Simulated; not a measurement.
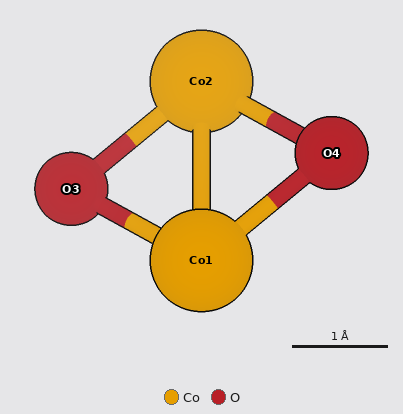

**Figure 1.** The structure as given in the input (ball-and-stick view, seen at a tilt; atoms are numbered from 1 in the order of the input). Sticks mark near contacts. Bond lengths as drawn: Co–Co 2.12 Å and Co–O 1.78 Å.

## Single-point calculation, with input and output: Co$_{2}$O$_{2}$ (charge −1)

The run: single-point calculation of Co$_{2}$O$_{2}$, charge −1, multiplicity 4. Method and program: UKS PBE with 35 % exact exchange/def2-TZVPD.

The run did not end well. The geometry comes from this level: PBE-D4/def2-SVPD.

## Input file
```yaml
crystal:
  periodic: [false, false, false]
  atoms:
    - {symbol: Co, position_ang: [-0.167364, 0.826429, 0.640373]}
    - {symbol: Co, position_ang: [0.167698, -0.826672, -0.640276]}
    - {symbol: O, position_ang: [0.823790, 0.816039, -0.837689]}
    - {symbol: O, position_ang: [-0.824125, -0.815795, 0.837581]}
basis:
  gaussian: {orbitals: def2-TZVPD, initial_orbitals: start.molden}
total_charge: -1
magnetization: {spin_polarized: true, initial_magnetization: 3}
hamiltonian: {xc: {text: "exchange = 0.65*pbe_x + 0.35*exact_x\ncorrelation = pbe_c"}}
scf: {omitted_lower_state_checks: [starts]}
output: {orbitals: {seedname: orbitals}}
```

Command:
```bash
dft run in.yaml --threads 4 --pin off --events-out ev --progress --plain --max-ram 3916MiB
```

## Log
```
Functional definition: unnamed
  exchange = 0.65*pbe_x + 0.35*exact_x
  correlation = pbe_c
these checks for a lower state are left out or cut short: starts
1526 factors; their error is unknown
mean field evaluation 1: about -79332.3566 eV, gradient 3.7e0 eV
mean field evaluation 2: about -79332.4397 eV, gradient 1.4e-1 eV
mean field evaluation 4: about -79332.9557 eV, gradient 9.0e-3 eV
mean field evaluation 8: about -79332.9568 eV, gradient 4.4e-1 eV
mean field evaluation 16: about -79332.9599 eV, gradient 5.7e-3 eV
mean field evaluation 32: about -79332.9603 eV, gradient 6.3e-2 eV
Error: SIGTERM received: run cancelled behind 50 evaluations of the mean field
```

## Outcome

| quantity | value |
| --- | --- |
| outcome | stopped at the time limit |
| hardware | 4 threads of Intel Xeon @ 2.50GHz, 180 GiB of memory available, shared host |
| wall time | 3 min (CPU time 12 min) |
| peak memory | 1.1 GiB |

## What went wrong

The run was cut off by its time limit, so the output is incomplete.
